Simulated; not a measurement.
# Sr(100): dipole of the cell against applied field, fitted and tested on a withheld row

System: Sr(100), 6 Sr in the cell. Cell as run: a = 4.299, b = 4.299, c = 33.200 Å, angles 90.0, 90.0, 90.0°, 6 atoms. From the study “How Sr(100) screens a field”.

Method: plane-wave DFT, PBE, built-in PAW; screening of a field by a metal slab. The program's warnings: xc potential rough in thin density. The atoms are held at bulk positions with the tabulated experimental lattice constant.

Results; the value marked ? is withheld:

| applied field (V/Å) | dipole of the cell (e·Å) |
| --- | --- |
| -0.1 | -0.2096 |
| -0.03 | -0.0629 |
| 0 | 0.0000 |
| 0.03 | 0.0629 |
| 0.1 | 0.2096 |
| 0.15 | ? |

Fit the rows given and predict the dipole of the cell at applied field = 0.15 V/Å.

**Law.** In a weak field the induced dipole is proportional to the field, so the points should lie on a straight line whose intercept is the permanent dipole. In symbols, p = c0 + c1 F, with dipole of the cell in e·Å.

**Fit.** Least squares on 5 rows: the means are 0 for F and 0 for the value; the sums about the means are Sxx = 0.0218 and Sxy = 0.045694. So c1 = Sxy/Sxx = 2.09606 and c0 = 0 − c1 × 0 = 0.

| applied field (V/Å) | computed | fit | computed − fit |
| --- | --- | --- | --- |
| -0.1 | -0.2096 | -0.20961 | 0.00001 |
| -0.03 | -0.0629 | -0.06288 | -0.00002 |
| 0 | 0.0000 | 0.00000 | 0.00000 |
| 0.03 | 0.0629 | 0.06288 | 0.00002 |
| 0.1 | 0.2096 | 0.20961 | -0.00001 |

The slope, 2.1 e Å²/V, is the response of the cell; times 14.40 eV Å it is a polarisability volume α of 30.2 Å³. Over the cell's area of 18.48 Å², 4πα/A = 20.5 Å, which in a slab model is d (1 − 1/ε).

**Prediction.** At applied field = 0.15 V/Å the law predicts 0.31441 e·Å. The computed value is 0.3146 e·Å, 0.00019 above the prediction (0.1 % of it). The row lies beyond the fitted rows, so this is an extrapolation. The miss is 16 times the rms residual of the fit, 0.00001.

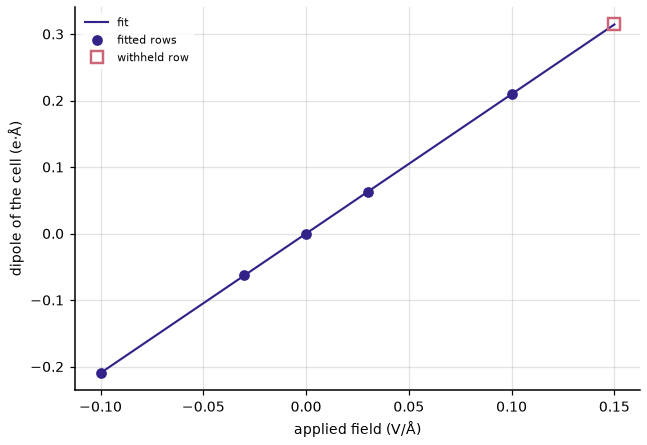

The rows, the fitted law and the withheld row.

Wall times in the study that this comes from, which may hold more runs than are used here (SCF, PBE, Sr, 6 atoms, k-mesh 12×12×1, cutoff 420 eV): 6 runs, 69 to 94 s each, on 2 threads of Arm Neoverse V1, shared host.

[Hosts, paths, dates, database ids (printed as entryN), source tags and the programs' standing remarks are cut or masked in the printed files.]

[Maps of the electrostatic potential energy from the program leave out the sawtooth potential of an applied field or a dipole correction, so their vacuum need not be flat; planar profiles and work functions include it.]
